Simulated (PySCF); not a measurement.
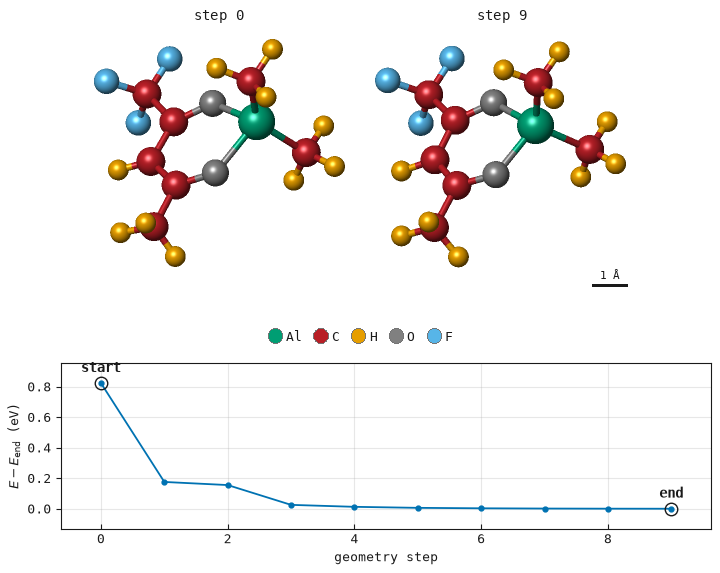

First and last geometry of a relaxation of C7H10AlF3O2, with the history of the run. The picture is a ball-and-stick view, seen from a free direction.

The start comes from GFN2-xTB. Its atoms were then displaced at random by about 0.03 Å.

Level of theory: PySCF, PBE0-D3(BJ)/def2-SVP geometry optimisation, gas phase. 

**Read the history and describe the run.**

It converged. Over 9 geometry steps the energy falls by 0.823 eV. An H atom moves most after the best rigid fit: 0.22 Å. By element the largest moves are H 0.22 Å, Al 0.16 Å, C 0.14 Å, O 0.10 Å, F 0.07 Å. Among the contacts that change: C–H 1.013 → 1.089 Å, Al–O 1.939 → 1.875 Å, C–H 1.166 → 1.103 Å, C–H 1.044 → 1.101 Å. Among the angles between lasting bonds that change: C–Al–C 138.7° → 124.4°, C–Al–O 101.8° → 109.6°, C–C–C 114.3° → 121.4°. Cost: 3.2 min on 2 threads of Intel(R) Xeon(R) Platinum 8488C (shared host).
